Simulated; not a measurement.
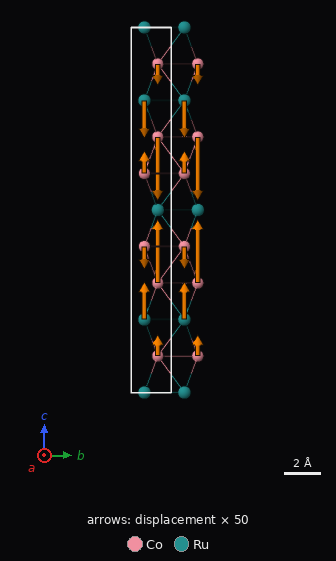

A relaxation of crystalline Co$_{3}$Ru$_{2}$ (a generated structure, set up in P-6m2) (coarse preliminary run). The starting structure is drawn; orange arrows show the displacements (the part carried along by the change of the cell is left out), magnified 50 times.

A ball-and-stick model of the cell of the calculation, repeated 1 × 2 × 1 with one cell outlined, seen along the a axis.

Theory: DFT PBE, scalar-relativistic, plane waves, PAW. Settings: plane-wave cutoff 420 eV; k-point mesh 6 × 6 × 1; occupations gaussian; smearing width 0.1 eV; collinear spin; cell and atoms relaxed; force threshold 0.04 eV/Å; at most 70 steps.

> Which element moves most?

Cobalt: up to 0.071 Å, against 0.043 Å for ruthenium.

> What happened in the run?

After 4 accepted moves (5 points after the start) the energy has fallen by 27.8 meV per atom. Largest force component: 0.76 eV/Å at the start, 0.0021 eV/Å at the end. Pressure: 12.26 GPa at the start and 0.06 GPa at the end. The SCF was repeated once at an unchanged geometry on a basis and grid sized afresh for the cell, which shifted the energy by 0.5 meV per atom at most. The largest moves relative to the cell, 0.071 Å, are those of Co atoms. By element the largest moves are Co 0.071 Å, Ru 0.043 Å. The volume changes by +4.2 %, with a = b 2.571 → 2.622 Å (+2.0 %), c 20.310 → 20.353 Å (+0.2 %). Among the contacts that change: Co–Co 2.516 → 2.459 Å, Ru–Ru 2.571 → 2.622 Å, Co–Co 2.571 → 2.622 Å, Co–Ru 2.516 → 2.558 Å. The space group stays P-6m2 (No. 187).

Limits of the set-up: the k-point mesh is coarse for a cell with partly filled bands.

Timing: the PBE cell relaxation behind this (10 atoms in its input) took 24 s of wall time on 4 threads of Intel Xeon 6975P-C (Granite Rapids), with a peak memory of 0.72 GiB. The command was `dft run input.yaml --threads 4 --pin off --max-ram 8192MiB --backend cpu --events-out ev --progress --plain --runs-dir out`. The host was shared, and the program was a development build.
